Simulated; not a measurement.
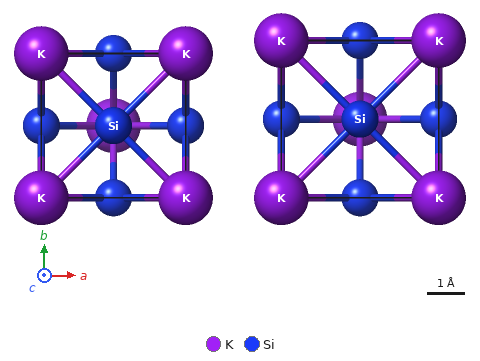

Two geometries of solid KSi$_{3}$ (a generated structure, set up in I4/mmm) (coarse preliminary run), drawn at one scale. One is the start of a relaxation, the other its converged end. A ball-and-stick model of the conventional cell (2 times the calculation's cell), seen along the c axis. Lengths and directions refer to the drawn axes.

Method: DFT PBE, scalar-relativistic, plane waves, PAW. Set-up: plane-wave cutoff 420 eV; k-point mesh 6 × 6 × 6; occupations gaussian; smearing width 0.1 eV; no spin polarisation; cell and atoms relaxed; force threshold 0.04 eV/Å; at most 70 steps.

> Which geometry has the lower energy?

The right one is the relaxed one. After 4 accepted moves (5 points after the start) the energy has fallen by 0.284 eV per cell of the calculation. All forces vanish by symmetry, so only the cell relaxes. Pressure: 6.81 GPa at the start and 0.07 GPa at the end. The SCF was repeated once at an unchanged geometry on a basis and grid sized afresh for the cell, which shifted the energy by 3.5 meV per cell of the calculation at most. No atom moves by more than 0.005 Å relative to the cell. The volume changes by +13.1 %, with a = b 3.954 → 4.311 Å (+9.0 %), c 9.066 → 8.629 Å (−4.8 %). Near-neighbour distances that change, for instance: K–Si 2.796 → 3.048 Å, K–Si 3.008 → 3.049 Å. Among the angles between lasting bonds that change: K–Si–K 82.2° → 89.9°, K–Si–K 124.6° → 120.0°. The space group stays I4/mmm (No. 139).

Run time: the PBE cell relaxation behind this (4 atoms in its input) needed 7.1 s of wall time on one thread of Intel Xeon Platinum 8488C (Sapphire Rapids), with a peak memory of 0.42 GiB. Command: `dft run input.yaml --threads 1 --pin off --max-ram 2560MiB --backend cpu --events-out ev --progress --plain --runs-dir out`. The host was shared, so the time is rough. The program was a development build.
